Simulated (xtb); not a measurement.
# Run report: HfH₃S₃F, energy and gradient calculation

- system: HfH₃S₃F
- method: GFN2-xTB (xtb 6.7.1 later snapshot)

The geometry was optimised with GFN2-xTB.

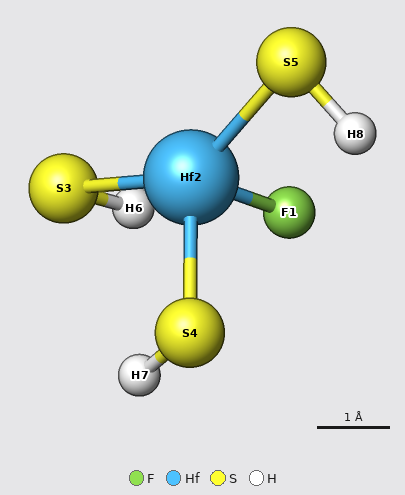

Fig. 1: The structure (ball-and-stick view, seen at a tilt; atoms are numbered from 1 in the order of the input). Sticks mark near contacts.

Summary

- outcome: converged
- electrons treated: 32
- total energy: −17.620885 hartree
- dispersion energy: −0.005895 hartree
- basis functions: 47
- largest force: 0.007 eV/Å
- HOMO: −10.96 eV
- LUMO: −8.73 eV
- dipole moment: 1.39 D
- hardware: 1 thread of Arm Neoverse V1, 24 GiB of memory available, shared host
- peak memory: 0.073 GiB

Settings chosen away from the usual ones: method = gfn2-xtb; task = gradient; x = {"accuracy": 300}; geo = {"prev": "A"}. These settings are looser than, or depart from, a standard set-up, so the numbers are not reference values for this system.

The input (start.xyz)
```
8
FH3HfS3
F     -1.321618     0.531519    -0.594190
Hf     0.484597     0.036422    -0.269076
S      0.965816     2.139056     0.993758
S     -0.056475    -1.686477     1.432451
S      0.802967    -1.068327    -2.467656
H     -0.280425     2.516816     0.699818
H     -0.251802    -0.771149     2.382509
H     -0.343081    -1.697860    -2.177614
```

Launched with:
```bash
xtb --acc 300 --gfn 2 --grad -- start.xyz > out.txt 2> xtb.err
```

What the program printed
```
* xtb version 6.7.1
   ID    Z sym.   atoms
    1    9 F      1
    2   72 Hf     2
    3   16 S      3-5
    4    1 H      6-8

           -------------------------------------------------
          |                Calculation Setup                |
           -------------------------------------------------

          program call               : xtb --acc 300 --gfn 2 --grad -- start.xyz
          coordinate file            : start.xyz
          omp threads                :                     1

           -------------------------------------------------
          |                 G F N 2 - x T B                 |
           -------------------------------------------------

      * Hamiltonian:
        H0-scaling (s, p, d)           1.850000    2.230000    2.230000
        zeta-weighting                 0.500000
      * Dispersion:
        s8                             2.700000
        a1                             0.520000
        a2                             5.000000
        s9                             5.000000
      * Repulsion:
        kExp                           1.500000    1.000000
        rExp                           1.000000
      * Coulomb:
        alpha                          2.000000
        third order                    shell-resolved
        anisotropic                    true
        a3                             3.000000
        a5                             4.000000
        cn-shift                       1.200000
        cn-exp                         4.000000
        max-rad                        5.000000

          ...................................................
          :                      SETUP                      :
          :.................................................:
          :  # basis functions                  47          :
          :  # atomic orbitals                  43          :
          :  # shells                           17          :
          :  # electrons                        32          :
          :  max. iterations                   250          :
          :  Hamiltonian                  GFN2-xTB          :
          :  restarted?                      false          :
          :  GBSA solvation                  false          :
          :  PC potential                    false          :
          :  electronic temp.          300.0000000     K    :
          :  accuracy                  300.0000000          :
          :  -> integral cutoff          0.2000000E+02      :
          :  -> integral neglect         0.3000000E-05      :
          :  -> SCF convergence          0.3000000E-03 Eh   :
          :  -> wf. convergence          0.3000000E-01 e    :
          :  Broyden damping             0.4000000          :
          :  net charge                          0          :
          :  unpaired electrons                  0          :
          ...................................................

 iter      E             dE          RMSdq      gap      omega  full diag
   1     -4.0154748 -0.401547E+01  0.366E+01    0.32       0.0  T
   2    -12.9834574 -0.896798E+01  0.367E+01    4.25       1.0  T
   3    -14.5959646 -0.161251E+01  0.228E+01    5.08       1.0  T
   4    -17.3081538 -0.271219E+01  0.114E+01    2.70       1.0  T
   5    -16.9642251  0.343929E+00  0.118E+01    3.89       1.0  T
   6    -16.8438874  0.120338E+00  0.107E+01    4.60       1.0  T
   7    -16.2507530  0.593134E+00  0.164E+01    0.35       1.0  T
   8    -16.5446891 -0.293936E+00  0.145E+01    0.39       1.0  T
   9    -16.5831406 -0.384515E-01  0.143E+01    0.40       1.0  T
  10    -16.8687619 -0.285621E+00  0.120E+01    0.47       1.0  T
  11    -17.5481981 -0.679436E+00  0.361E+00    1.00       1.0  T
  12    -17.5723714 -0.241732E-01  0.330E+00    1.06       1.0  T
  13    -17.5974362 -0.250648E-01  0.273E+00    1.19       1.0  T
  14    -17.6594767 -0.620405E-01  0.126E+00    1.77       1.0  T
  15    -17.6548268  0.464998E-02  0.191E+00    2.39       1.0  T
  16    -17.6530571  0.176965E-02  0.226E+00    2.37       1.0  T
  17    -17.6530114  0.457027E-04  0.230E+00    2.37       1.0  T
  18    -17.6559879 -0.297650E-02  0.193E+00    2.36       1.0  T
  19    -17.6544468  0.154113E-02  0.181E+00    2.39       1.0  T
  20    -17.6564628 -0.201602E-02  0.166E+00    2.34       1.0  T
  21    -17.6575534 -0.109058E-02  0.150E+00    2.34       1.0  T
  22    -17.6590336 -0.148026E-02  0.137E+00    2.32       1.0  T
  23    -17.6601514 -0.111777E-02  0.122E+00    2.31       1.0  T
  24    -17.6612820 -0.113063E-02  0.107E+00    2.30       1.0  T
  25    -17.6620969 -0.814846E-03  0.935E-01    2.29       1.0  T
  26    -17.6629267 -0.829809E-03  0.784E-01    2.27       1.0  T
  27    -17.6640442 -0.111751E-02  0.510E-01    2.25       1.0  T
  28    -17.6646046 -0.560363E-03  0.272E-01    2.24       1.0  T
  29    -17.6647772 -0.172635E-03  0.107E-01    2.23       1.0  T
  30    -17.6648041 -0.269076E-04  0.164E-02    2.22       2.2  T

   *** convergence criteria satisfied after 30 iterations ***

         #    Occupation            Energy/Eh            Energy/eV
      -------------------------------------------------------------
         1        2.0000           -0.8676237             -23.6092
       ...           ...                  ...                  ...
        10        2.0000           -0.5101414             -13.8817
        11        2.0000           -0.4881896             -13.2843
        12        2.0000           -0.4262052             -11.5976
        13        2.0000           -0.4213287             -11.4649
        14        2.0000           -0.4127290             -11.2309
        15        2.0000           -0.4060058             -11.0480
        16        2.0000           -0.4026078             -10.9555 (HOMO)
        17                         -0.3209220              -8.7327 (LUMO)
        18                         -0.3179185              -8.6510
        19                         -0.3161735              -8.6035
        20                         -0.3122231              -8.4960
        21                         -0.2887454              -7.8572
       ...                                ...                  ...
        43                          1.1071178              30.1262
      -------------------------------------------------------------
                  HL-Gap            0.0816858 Eh            2.2228 eV
             Fermi-level           -0.3617649 Eh           -9.8441 eV

 SCC (total)                   0 d,  0 h,  0 min,  0.015 sec
 SCC setup                      ...        0 min,  0.000 sec (  0.497%)
 Dispersion                     ...        0 min,  0.000 sec (  0.172%)
 classical contributions        ...        0 min,  0.000 sec (  0.042%)
 integral evaluation            ...        0 min,  0.001 sec (  8.795%)
 iterations                     ...        0 min,  0.011 sec ( 75.644%)
 molecular gradient             ...        0 min,  0.002 sec ( 14.263%)
 printout                       ...        0 min,  0.000 sec (  0.504%)

         :::::::::::::::::::::::::::::::::::::::::::::::::::::
         ::                     SUMMARY                     ::
         :::::::::::::::::::::::::::::::::::::::::::::::::::::
         :: total energy             -17.620884810491 Eh    ::
         :: gradient norm              0.000189911338 Eh/a0 ::
         :: HOMO-LUMO gap              2.222783384340 eV    ::
         ::.................................................::
         :: SCC energy               -17.664787535260 Eh    ::
         :: -> isotropic ES            0.002971810895 Eh    ::
         :: -> anisotropic ES          0.000761200960 Eh    ::
         :: -> anisotropic XC          0.002128963740 Eh    ::
         :: -> dispersion             -0.005894585732 Eh    ::
         :: repulsion energy           0.043902724768 Eh    ::
         :: add. restraining           0.000000000000 Eh    ::
         :: total charge               0.000000000001 e     ::
         :::::::::::::::::::::::::::::::::::::::::::::::::::::

           -------------------------------------------------
          |                Property Printout                |
           -------------------------------------------------

    * Orbital Energies and Occupations

         #    Occupation            Energy/Eh            Energy/eV
      -------------------------------------------------------------
         1        2.0000           -0.8676237             -23.6092
       ...           ...                  ...                  ...
         4        2.0000           -0.7533428             -20.4995
         5        2.0000           -0.5948473             -16.1866
         6        2.0000           -0.5275894             -14.3564
         7        2.0000           -0.5230209             -14.2321
         8        2.0000           -0.5193799             -14.1330
         9        2.0000           -0.5145864             -14.0026
        10        2.0000           -0.5101414             -13.8817
        11        2.0000           -0.4881896             -13.2843
        12        2.0000           -0.4262052             -11.5976
        13        2.0000           -0.4213287             -11.4649
        14        2.0000           -0.4127290             -11.2309
        15        2.0000           -0.4060058             -11.0480
        16        2.0000           -0.4026078             -10.9555 (HOMO)
        17                         -0.3209220              -8.7327 (LUMO)
        18                         -0.3179185              -8.6510
        19                         -0.3161735              -8.6035
        20                         -0.3122231              -8.4960
        21                         -0.2887454              -7.8572
        22                         -0.2107324              -5.7343
        23                         -0.1822122              -4.9582
        24                         -0.1789526              -4.8695
        25                         -0.1460327              -3.9738
        26                         -0.0419184              -1.1407
        27                         -0.0408956              -1.1128
       ...                                ...                  ...
        43                          1.1071178              30.1262
      -------------------------------------------------------------
                  HL-Gap            0.0816858 Eh            2.2228 eV
             Fermi-level           -0.3617649 Eh           -9.8441 eV

     #   Z          covCN         q      C6AA      α(0)
     1   9          0.637    -0.432    13.961     4.409
     2  72          3.048     1.099   132.606    24.789
     3  16          1.718    -0.428   160.030    21.294
     4  16          1.719    -0.407   159.015    21.226
     5  16          1.719    -0.407   159.003    21.225
     6   1          0.929     0.196     1.118     1.653
     7   1          0.924     0.189     1.157     1.682
     8   1          0.936     0.190     1.149     1.676

 Mol. C6AA /au·bohr⁶  :       3115.448337
 Mol. C8AA /au·bohr⁸  :     203564.364451
 Mol. α(0) /au        :         97.955440

Wiberg/Mayer (AO) data.
largest (>0.10) Wiberg bond orders for each atom

 ---------------------------------------------------------------------------
     #   Z sym  total        # sym  WBO       # sym  WBO       # sym  WBO
 ---------------------------------------------------------------------------
     1   9      0.987 --     2      0.780
     2  72      3.508 --     4      0.909     5      0.859     3      0.849
                             1      0.780
     3  16      2.099 --     6      0.913     2      0.849     5      0.141
                             4      0.125
     4  16      2.156 --     7      0.928     2      0.909     5      0.126
                             3      0.125
     5  16      2.114 --     8      0.912     2      0.859     3      0.141
                             4      0.126
     6   1      0.961 --     3      0.913
     7   1      0.964 --     4      0.928
     8   1      0.964 --     5      0.912
 ---------------------------------------------------------------------------

Topologies differ in total number of bonds
Writing topology from bond orders to xtbtopo.mol

molecular dipole:
                 x           y           z       tot (Debye)
 q only:        0.412       0.077       0.244
   full:        0.397       0.374       0.007       1.385
molecular quadrupole (traceless):
                xx          xy          yy          xz          yz          zz
 q only:        2.356      -1.301      -1.340      -0.343      -0.922      -1.016
  q+dip:        5.679      -2.041      -2.851      -0.092      -2.260      -2.828
   full:        6.905      -2.080      -3.236      -0.110      -2.415      -3.669

           -------------------------------------------------
          | TOTAL ENERGY              -17.620884810491 Eh   |
          | GRADIENT NORM               0.000189911338 Eh/α |
          | HOMO-LUMO GAP               2.222783384340 eV   |
           -------------------------------------------------

------------------------------------------------------------------------
------------------------------------------------------------------------
 total:
 *  cpu-time:     0 d,  0 h,  0 min,  0.023 sec
 * ratio c/w:     0.999 speedup
 SCF:
 *  cpu-time:     0 d,  0 h,  0 min,  0.015 sec
 * ratio c/w:     1.000 speedup
```
